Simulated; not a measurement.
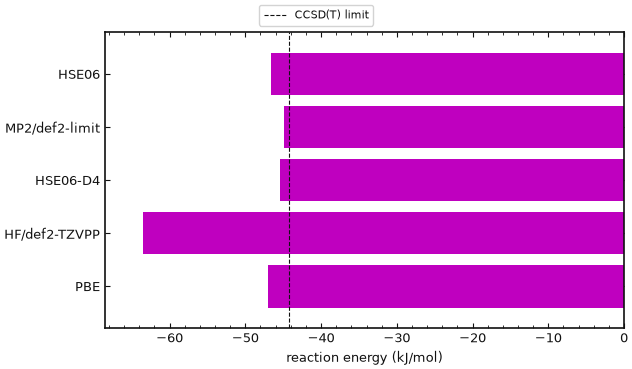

Electronic reaction energy of CH₄F₂Ge ([CH3][GeH]([F])[F]) + H₂O (O) → GeH₂OF₂ ([OH][GeH]([F])[F]) + CH₄ (C) (SMILES in brackets) at several levels (functionals in def2-TZVPP unless a basis is named), isolated molecules at PBE0-D4 triple-zeta geometries, minima by their frequencies, no zero-point or thermal terms. The line is frozen-core CCSD(T) at the basis limit (MP2 extrapolated from triple and quadruple zeta, plus CCSD(T) less MP2 in a smaller set). No dispersion term is added to HSE06 and PBE. The limit lies 6.8 kJ/mol from CCSD(T)/def2-TZVPP, so the line itself is uncertain by a part of that.

**Which level comes closest to the line (CCSD(T) limit), and which misses most?**

Closest MP2/def2-limit (−44.9 kJ/mol), against −44.3 kJ/mol; farthest HF/def2-TZVPP (−63.5 kJ/mol).

**Give the values.**

| level | kJ/mol | less CCSD(T) limit |
| --- | --- | --- |
| HSE06 | −46.7 | −2.4 |
| MP2/def2-limit | −44.9 | −0.6 |
| HSE06-D4 | −45.4 | −1.2 |
| HF/def2-TZVPP | −63.5 | −19.2 |
| PBE | −47.0 | −2.8 |
| CCSD(T) limit | −44.3 | 0.0 |

Caveats: no scalar relativity up to krypton; outer-core shells are correlated without core-valence functions, which makes the correlated values less sure.
